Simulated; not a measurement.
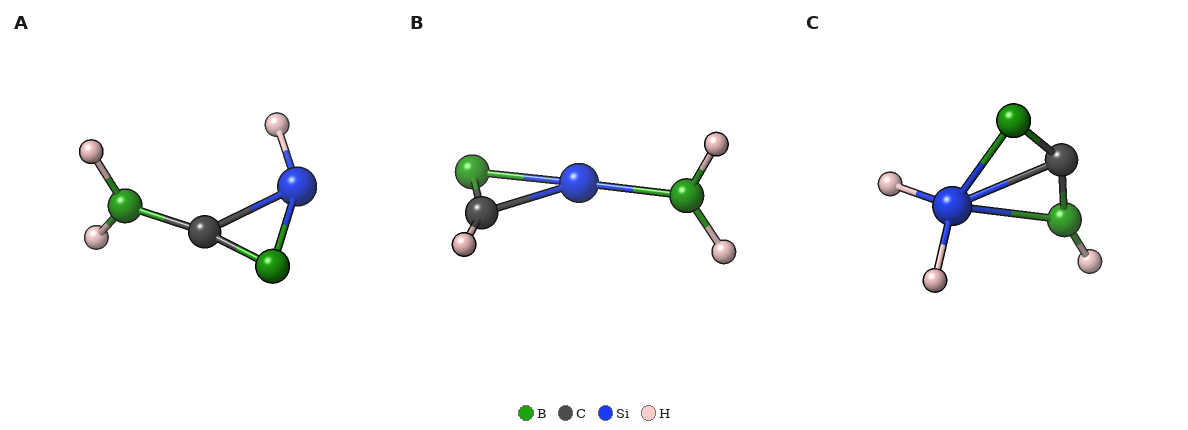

3 stationary structures of one formula. State: neutral, doublet. Geometries: PBE0-D4/def2-TZVP. Electronic energies: UHF-CCSD(T) (frozen core)/def2-TZVPP, without zero-point energy. No frequency run is at hand to confirm each as a minimum. Each is one conformer, not always the lowest.

Which structure is the most stable?

C is lowest (Cs); A lies 11.4 kcal/mol above it (Cs), B lies 16.0 kcal/mol above it (Cs).

The determinant isn't a pure spin state (⟨S²⟩ up to 0.92).

Cost: 3 timed runs behind this (CCSD(T)/def2-TZVPP; inputs of 7 atoms) needed 91 s to 1.7 min of wall time each, on 2 threads of Arm Neoverse V2. The hosts were shared, and the program was a development build.
